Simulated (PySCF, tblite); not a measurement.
# C8H12FLiN4, a solvent cluster: infrared bands, interaction energy, NMR shifts and electronic excitations, part 2 of 4

tblite 0.8.0 and PySCF 2.14.0. Atoms count from 0, parts from 1.

### 4 Interaction energy: PBE0-D3(BJ)/def2-SVP

The job: settings as JSON, then the geometry in Å.

```
{"job": {"kind": "inter", "xc": "PBE0", "basis": "def2-SVP", "disp": "d3bj", "pairs": false}, "charge": 0, "multiplicity": 1, "parts": [{"atoms": "0-1", "charge": 0, "multiplicity": 1}, {"atoms": "2-7", "charge": 0, "multiplicity": 1}, {"atoms": "8-13", "charge": 0, "multiplicity": 1}, {"atoms": "14-19", "charge": 0, "multiplicity": 1}, {"atoms": "20-25", "charge": 0, "multiplicity": 1}]}
Li     1.536137    -0.159139    -0.476807
F      0.031141    -0.069200     0.051548
C     -1.772734     2.079762     1.261981
C     -1.607164     3.012266     0.198697
N     -1.466389     3.745913    -0.671108
H     -1.164355     1.201771     1.035032
H     -1.433686     2.517982     2.198623
H     -2.817850     1.787197     1.345907
C      1.285673     3.785502    -2.146474
C      1.844570     2.636270    -1.514309
N      2.313805     1.723688    -1.009982
H      1.191105     3.596293    -3.214653
H      0.294025     3.968727    -1.722462
H      1.922232     4.652177    -1.975523
C      3.630101    -0.326713    -3.569285
C      3.177276    -0.944057    -2.366294
N      2.817062    -1.451337    -1.407854
H      4.007690    -1.079560    -4.259307
H      2.782288     0.195156    -4.016719
H      4.415341     0.389833    -3.335395
C     -1.444823     0.683997    -2.576407
C     -0.237581     0.791641    -3.323595
N      0.737053     0.887355    -3.919573
H     -1.196199     0.260655    -1.602842
H     -1.878769     1.672927    -2.434144
H     -2.150264     0.034278    -3.091201
```

Level: PBE0-D3(BJ)/def2-SVP interaction energy, counterpoise and uncorrected, gas phase.

The program printed:

```text
part 1, own basis, geometry of the cluster
coarse grid: 2160 points
cycle   1  E = -107.0764122496  dE = -1.137e-01  |g| = 7.899e-01  |ddm| = 9.414e-01
cycle   2  E = -106.4100973012  dE =  6.663e-01  |g| = 2.041e+00  |ddm| = 1.909e+00
cycle   3  E = -107.1901631194  dE = -7.801e-01  |g| = 4.033e-02  |ddm| = 1.490e+00
cycle   4  E = -107.1909389524  dE = -7.758e-04  |g| = 1.531e-02  |ddm| = 7.576e-02
cycle   5  E = -107.1909777323  dE = -3.878e-05  |g| = 2.412e-03  |ddm| = 1.002e-02
cycle   6  E = -107.1909787536  dE = -1.021e-06  |g| = 2.666e-04  |ddm| = 1.937e-03
final grid: 22456 points
cycle   7  E = -107.2104901129  dE = -1.486e-04  |g| = 9.551e-03  |ddm| = 2.551e-02
cycle   8  E = -107.2104747179  dE =  1.539e-05  |g| = 1.347e-02  |ddm| = 1.252e-02
cycle   9  E = -107.2105045517  dE = -2.983e-05  |g| = 1.106e-03  |ddm| = 8.666e-03
cycle  10  E = -107.2105047597  dE = -2.080e-07  |g| = 9.008e-05  |ddm| = 6.554e-04
cycle  11  E = -107.2105047617  dE = -2.068e-09  |g| = 2.532e-06  |ddm| = 1.516e-04
cycle  12  E = -107.2105047618  dE = -7.773e-12  |g| = 2.249e-07  |ddm| = 1.095e-05
converged SCF energy = -107.2105047618

part 2, own basis, geometry of the cluster
coarse grid: 5096 points
cycle   1  E = -132.4325773377  dE =  2.756e-01  |g| = 3.996e-01  |ddm| = 2.600e+00
cycle   2  E = -132.2995727901  dE =  1.330e-01  |g| = 8.719e-01  |ddm| = 1.033e+00
cycle   3  E = -132.4734374132  dE = -1.739e-01  |g| = 6.728e-02  |ddm| = 6.634e-01
cycle   4  E = -132.4745358859  dE = -1.098e-03  |g| = 2.087e-02  |ddm| = 8.229e-02
cycle   5  E = -132.4746390921  dE = -1.032e-04  |g| = 3.712e-03  |ddm| = 1.953e-02
cycle   6  E = -132.4746425093  dE = -3.417e-06  |g| = 6.170e-04  |ddm| = 4.282e-03
final grid: 49528 points
cycle   7  E = -132.4907294678  dE = -9.049e-06  |g| = 4.314e-03  |ddm| = 1.408e-02
cycle   8  E = -132.4907299864  dE = -5.185e-07  |g| = 4.138e-03  |ddm| = 7.417e-03
cycle   9  E = -132.4907342535  dE = -4.267e-06  |g| = 5.146e-04  |ddm| = 3.479e-03
cycle  10  E = -132.4907343088  dE = -5.526e-08  |g| = 1.759e-04  |ddm| = 4.796e-04
cycle  11  E = -132.4907343153  dE = -6.534e-09  |g| = 2.709e-05  |ddm| = 1.399e-04
cycle  12  E = -132.4907343155  dE = -1.891e-10  |g| = 3.226e-06  |ddm| = 3.027e-05
converged SCF energy = -132.4907343155

part 3, own basis, geometry of the cluster
coarse grid: 5096 points
cycle   1  E = -132.4323728003  dE =  2.784e-01  |g| = 4.004e-01  |ddm| = 2.600e+00
cycle   2  E = -132.3011369157  dE =  1.312e-01  |g| = 8.682e-01  |ddm| = 1.035e+00
cycle   3  E = -132.4733463251  dE = -1.722e-01  |g| = 6.709e-02  |ddm| = 6.624e-01
cycle   4  E = -132.4744416821  dE = -1.095e-03  |g| = 2.069e-02  |ddm| = 8.250e-02
cycle   5  E = -132.4745430713  dE = -1.014e-04  |g| = 3.724e-03  |ddm| = 1.934e-02
cycle   6  E = -132.4745465056  dE = -3.434e-06  |g| = 6.083e-04  |ddm| = 4.265e-03
final grid: 49528 points
cycle   7  E = -132.4906555623  dE = -9.304e-06  |g| = 4.329e-03  |ddm| = 1.431e-02
cycle   8  E = -132.4906560961  dE = -5.338e-07  |g| = 4.140e-03  |ddm| = 7.392e-03
cycle   9  E = -132.4906603839  dE = -4.288e-06  |g| = 3.518e-04  |ddm| = 3.464e-03
cycle  10  E = -132.4906604073  dE = -2.342e-08  |g| = 1.806e-04  |ddm| = 3.972e-04
cycle  11  E = -132.4906604141  dE = -6.761e-09  |g| = 3.118e-05  |ddm| = 1.348e-04
cycle  12  E = -132.4906604143  dE = -2.420e-10  |g| = 3.393e-06  |ddm| = 3.214e-05
converged SCF energy = -132.4906604143

part 4, own basis, geometry of the cluster
coarse grid: 5096 points
cycle   1  E = -132.4321743284  dE =  2.810e-01  |g| = 4.006e-01  |ddm| = 2.600e+00
cycle   2  E = -132.3016319147  dE =  1.305e-01  |g| = 8.667e-01  |ddm| = 1.035e+00
cycle   3  E = -132.4731468992  dE = -1.715e-01  |g| = 6.722e-02  |ddm| = 6.616e-01
cycle   4  E = -132.4742467704  dE = -1.100e-03  |g| = 2.062e-02  |ddm| = 8.251e-02
cycle   5  E = -132.4743474594  dE = -1.007e-04  |g| = 3.728e-03  |ddm| = 1.930e-02
cycle   6  E = -132.4743508995  dE = -3.440e-06  |g| = 6.048e-04  |ddm| = 4.264e-03
final grid: 49528 points
cycle   7  E = -132.4905213971  dE = -8.726e-06  |g| = 4.282e-03  |ddm| = 1.236e-02
cycle   8  E = -132.4905218514  dE = -4.543e-07  |g| = 4.133e-03  |ddm| = 7.299e-03
cycle   9  E = -132.4905260912  dE = -4.240e-06  |g| = 5.808e-04  |ddm| = 3.468e-03
cycle  10  E = -132.4905261632  dE = -7.198e-08  |g| = 1.645e-04  |ddm| = 5.108e-04
cycle  11  E = -132.4905261689  dE = -5.729e-09  |g| = 2.576e-05  |ddm| = 1.359e-04
cycle  12  E = -132.4905261691  dE = -1.731e-10  |g| = 3.081e-06  |ddm| = 2.904e-05
converged SCF energy = -132.4905261691

part 5, own basis, geometry of the cluster
coarse grid: 5096 points
cycle   1  E = -132.4321418881  dE =  2.766e-01  |g| = 3.998e-01  |ddm| = 2.601e+00
cycle   2  E = -132.2991607582  dE =  1.330e-01  |g| = 8.719e-01  |ddm| = 1.035e+00
cycle   3  E = -132.4730429327  dE = -1.739e-01  |g| = 6.733e-02  |ddm| = 6.640e-01
cycle   4  E = -132.4741430841  dE = -1.100e-03  |g| = 2.085e-02  |ddm| = 8.224e-02
cycle   5  E = -132.4742460707  dE = -1.030e-04  |g| = 3.716e-03  |ddm| = 1.953e-02
cycle   6  E = -132.4742494967  dE = -3.426e-06  |g| = 6.158e-04  |ddm| = 4.287e-03
final grid: 49528 points
cycle   7  E = -132.4906667028  dE = -8.913e-06  |g| = 4.319e-03  |ddm| = 1.226e-02
cycle   8  E = -132.4906671844  dE = -4.816e-07  |g| = 4.161e-03  |ddm| = 7.305e-03
cycle   9  E = -132.4906714943  dE = -4.310e-06  |g| = 4.587e-04  |ddm| = 3.466e-03
cycle  10  E = -132.4906715369  dE = -4.265e-08  |g| = 1.787e-04  |ddm| = 4.498e-04
cycle  11  E = -132.4906715437  dE = -6.738e-09  |g| = 2.740e-05  |ddm| = 1.384e-04
cycle  12  E = -132.4906715439  dE = -1.912e-10  |g| = 2.935e-06  |ddm| = 2.909e-05
converged SCF energy = -132.4906715439

part 1, own basis, relaxed alone
coarse grid: 2160 points
cycle   1  E = -107.0748956748  dE = -1.051e-01  |g| = 7.939e-01  |ddm| = 9.580e-01
cycle   2  E = -106.5996865814  dE =  4.752e-01  |g| = 1.794e+00  |ddm| = 1.688e+00
cycle   3  E = -107.1887264245  dE = -5.890e-01  |g| = 4.579e-02  |ddm| = 1.269e+00
cycle   4  E = -107.1894220592  dE = -6.956e-04  |g| = 9.435e-03  |ddm| = 5.928e-02
cycle   5  E = -107.1894358679  dE = -1.381e-05  |g| = 1.726e-03  |ddm| = 5.400e-03
cycle   6  E = -107.1894363502  dE = -4.823e-07  |g| = 1.564e-04  |ddm| = 1.218e-03
final grid: 22456 points
cycle   7  E = -107.2117096567  dE = -1.067e-04  |g| = 1.354e-02  |ddm| = 2.188e-02
cycle   8  E = -107.2116695399  dE =  4.012e-05  |g| = 2.068e-02  |ddm| = 1.915e-02
cycle   9  E = -107.2117400279  dE = -7.049e-05  |g| = 5.920e-04  |ddm| = 1.210e-02
cycle  10  E = -107.2117400837  dE = -5.587e-08  |g| = 9.129e-05  |ddm| = 3.443e-04
cycle  11  E = -107.2117400853  dE = -1.599e-09  |g| = 2.266e-06  |ddm| = 9.550e-05
cycle  12  E = -107.2117400853  dE = -5.230e-12  |g| = 1.978e-07  |ddm| = 8.128e-06
converged SCF energy = -107.2117400853

part 2, own basis, relaxed alone
coarse grid: 5096 points
cycle   1  E = -132.4328526934  dE =  2.677e-01  |g| = 4.014e-01  |ddm| = 2.597e+00
cycle   2  E = -132.3004980182  dE =  1.324e-01  |g| = 8.715e-01  |ddm| = 1.026e+00
cycle   3  E = -132.4738967561  dE = -1.734e-01  |g| = 6.553e-02  |ddm| = 6.590e-01
cycle   4  E = -132.4749381205  dE = -1.041e-03  |g| = 2.066e-02  |ddm| = 8.122e-02
cycle   5  E = -132.4750395033  dE = -1.014e-04  |g| = 3.743e-03  |ddm| = 1.921e-02
cycle   6  E = -132.4750429742  dE = -3.471e-06  |g| = 6.112e-04  |ddm| = 4.265e-03
final grid: 49528 points
cycle   7  E = -132.4910731549  dE = -9.027e-06  |g| = 4.326e-03  |ddm| = 1.331e-02
cycle   8  E = -132.4910735591  dE = -4.041e-07  |g| = 4.209e-03  |ddm| = 7.457e-03
cycle   9  E = -132.4910779355  dE = -4.376e-06  |g| = 7.204e-04  |ddm| = 3.558e-03
cycle  10  E = -132.4910780483  dE = -1.128e-07  |g| = 1.565e-04  |ddm| = 5.882e-04
cycle  11  E = -132.4910780536  dE = -5.263e-09  |g| = 2.613e-05  |ddm| = 1.416e-04
cycle  12  E = -132.4910780537  dE = -1.764e-10  |g| = 2.988e-06  |ddm| = 2.888e-05
converged SCF energy = -132.4910780537

part 3, own basis, relaxed alone: E = -132.4910780537 (as before)

part 4, own basis, relaxed alone: E = -132.4910780537 (as before)

part 5, own basis, relaxed alone: E = -132.4910780537 (as before)

cluster
final grid: 220552 points
cycle   1  E = -637.2584239395  dE = -4.927e-02  |g| = 2.690e-01  |ddm| = 1.777e+00
cycle   2  E = -637.2051105724  dE =  5.331e-02  |g| = 5.665e-01  |ddm| = 5.871e-01
cycle   3  E = -637.2738240055  dE = -6.871e-02  |g| = 4.706e-02  |ddm| = 3.947e-01
cycle   4  E = -637.2742077284  dE = -3.837e-04  |g| = 1.635e-02  |ddm| = 6.011e-02
cycle   5  E = -637.2742516706  dE = -4.394e-05  |g| = 4.860e-03  |ddm| = 1.722e-02
cycle   6  E = -637.2742538786  dE = -2.208e-06  |g| = 3.896e-03  |ddm| = 6.035e-03
cycle   7  E = -637.2742571647  dE = -3.286e-06  |g| = 2.574e-04  |ddm| = 3.204e-03
cycle   8  E = -637.2742571797  dE = -1.496e-08  |g| = 1.001e-04  |ddm| = 3.341e-04
cycle   9  E = -637.2742571809  dE = -1.231e-09  |g| = 7.190e-05  |ddm| = 1.186e-04
cycle  10  E = -637.2742571820  dE = -1.109e-09  |g| = 1.250e-05  |ddm| = 5.514e-05
cycle  11  E = -637.2742571820  dE = -3.820e-11  |g| = 2.825e-06  |ddm| = 1.223e-05
converged SCF energy = -637.2742571820

part 1 in the basis of the cluster
final grid: 220552 points
cycle   1  E = -107.2241021806  dE = -1.359e-02  |g| = 5.558e-02  |ddm| = 9.258e-01
cycle   2  E = -107.2235031844  dE =  5.990e-04  |g| = 8.506e-02  |ddm| = 8.824e-02
cycle   3  E = -107.2247041005  dE = -1.201e-03  |g| = 3.211e-03  |ddm| = 7.124e-02
cycle   4  E = -107.2247066402  dE = -2.540e-06  |g| = 2.020e-04  |ddm| = 4.740e-03
cycle   5  E = -107.2247066485  dE = -8.312e-09  |g| = 4.350e-05  |ddm| = 2.585e-04
cycle   6  E = -107.2247066489  dE = -4.086e-10  |g| = 1.039e-06  |ddm| = 5.699e-05
converged SCF energy = -107.2247066489

part 2 in the basis of the cluster
final grid: 220552 points
cycle   1  E = -132.4928253249  dE = -2.091e-03  |g| = 8.350e-03  |ddm| = 4.289e-01
cycle   2  E = -132.4928314670  dE = -6.142e-06  |g| = 1.058e-02  |ddm| = 3.510e-02
cycle   3  E = -132.4928525347  dE = -2.107e-05  |g| = 4.442e-03  |ddm| = 1.049e-02
cycle   4  E = -132.4928568000  dE = -4.265e-06  |g| = 8.623e-04  |ddm| = 3.702e-03
cycle   5  E = -132.4928570032  dE = -2.033e-07  |g| = 4.351e-05  |ddm| = 1.160e-03
cycle   6  E = -132.4928570037  dE = -4.499e-10  |g| = 8.832e-06  |ddm| = 5.964e-05
converged SCF energy = -132.4928570037

part 3 in the basis of the cluster
final grid: 220552 points
cycle   1  E = -132.4939106343  dE = -3.254e-03  |g| = 1.226e-02  |ddm| = 4.050e-01
cycle   2  E = -132.4938999661  dE =  1.067e-05  |g| = 1.771e-02  |ddm| = 3.682e-02
cycle   3  E = -132.4939638250  dE = -6.386e-05  |g| = 5.625e-03  |ddm| = 1.532e-02
cycle   4  E = -132.4939707305  dE = -6.905e-06  |g| = 1.124e-03  |ddm| = 4.777e-03
cycle   5  E = -132.4939710830  dE = -3.525e-07  |g| = 4.236e-05  |ddm| = 1.489e-03
cycle   6  E = -132.4939710834  dE = -4.050e-10  |g| = 1.449e-05  |ddm| = 6.523e-05
converged SCF energy = -132.4939710834

part 4 in the basis of the cluster
final grid: 220552 points
cycle   1  E = -132.4930544033  dE = -2.529e-03  |g| = 1.018e-02  |ddm| = 4.307e-01
cycle   2  E = -132.4930515197  dE =  2.884e-06  |g| = 1.451e-02  |ddm| = 3.470e-02
cycle   3  E = -132.4930941008  dE = -4.258e-05  |g| = 4.684e-03  |ddm| = 1.275e-02
cycle   4  E = -132.4930988867  dE = -4.786e-06  |g| = 9.639e-04  |ddm| = 4.006e-03
cycle   5  E = -132.4930991458  dE = -2.591e-07  |g| = 4.262e-05  |ddm| = 1.307e-03
cycle   6  E = -132.4930991462  dE = -4.247e-10  |g| = 1.013e-05  |ddm| = 6.092e-05
converged SCF energy = -132.4930991462

part 5 in the basis of the cluster
final grid: 220552 points
cycle   1  E = -132.4933573699  dE = -2.688e-03  |g| = 1.014e-02  |ddm| = 4.106e-01
cycle   2  E = -132.4933612277  dE = -3.858e-06  |g| = 1.322e-02  |ddm| = 3.498e-02
cycle   3  E = -132.4933949127  dE = -3.369e-05  |g| = 5.264e-03  |ddm| = 1.287e-02
cycle   4  E = -132.4934009116  dE = -5.999e-06  |g| = 1.003e-03  |ddm| = 4.360e-03
cycle   5  E = -132.4934011877  dE = -2.762e-07  |g| = 4.665e-05  |ddm| = 1.350e-03
cycle   6  E = -132.4934011882  dE = -5.189e-10  |g| = 1.081e-05  |ddm| = 6.856e-05
converged SCF energy = -132.4934011882

Interaction energy (kcal/mol)
  counterpoise      -56.637
  uncorrected       -72.289
  dispersion part    -8.807
  deformation         1.845
  binding           -54.793

Decomposition of the uncorrected value (kcal/mol)
  electrostatic     -58.575
  Pauli              35.944
  orbital           -40.851
  dispersion         -8.807

Charge of each part in the cluster: 0.017 -0.002 -0.008 -0.009 0.001
```

Wall time 1.8 min (1 thread of Arm Neoverse V2, shared host); peak memory 1 GiB.

Contacts at this geometry (a selection, picked against the atoms' radii; other short pairs can be missing):

```csv
atoms,distance (Å),kind (by distance and angle),angle (°)
Li0···N16,2.04,bonding distance,–
Li0···N10,2.11,bonding distance,–
H12···N4,2.06,weak hydrogen bond,162
H5···F1,2.00,weak hydrogen bond,161
H23···F1,2.09,weak hydrogen bond,155
H18···N22,2.16,weak hydrogen bond,150
Li0···C15,2.62,inside the van der Waals sum,–
```

The decomposition goes in steps from the parts' own densities: electrostatics between them unchanged, then the rise on making their orbitals orthogonal (called Pauli here; it holds the exchange-correlation between the parts too, so it can be small or negative at long range), then orbital relaxation, then the dispersion term. Charges of the parts share the cluster's density out in proportion to the parts' own densities.

The SCF energies in the log hold no dispersion term; the tabulated energies do.

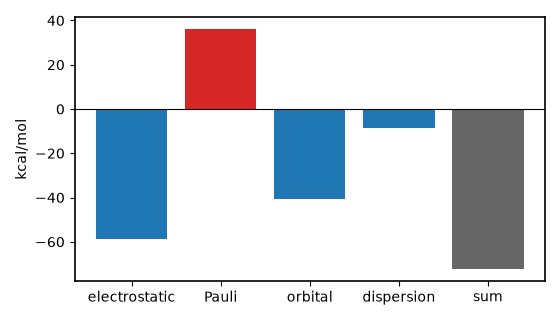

The terms of the uncorrected interaction energy.

The parts:

```csv
part,SMILES,deformation (kcal/mol),HOMO alone (eV),charge in the cluster (e)
1,[Li][F],0.78,-7.42,0.017
2,CC#N,0.21,-9.40,-0.002
3,CC#N,0.26,-9.40,-0.008
4,CC#N,0.34,-9.40,-0.009
5,CC#N,0.25,-9.40,0.001
```

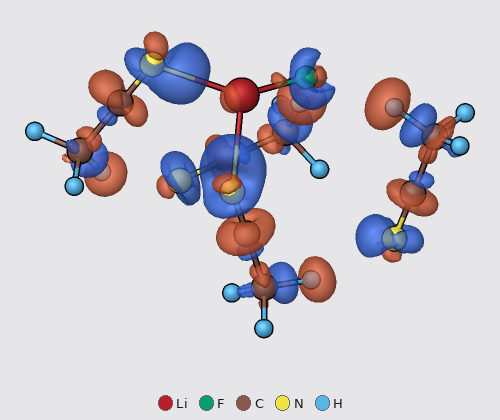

Density of the cluster less that of its parts, at ±0.02 e/Å³ (gain blue, loss red).

(Continued in part 3 of 4.)
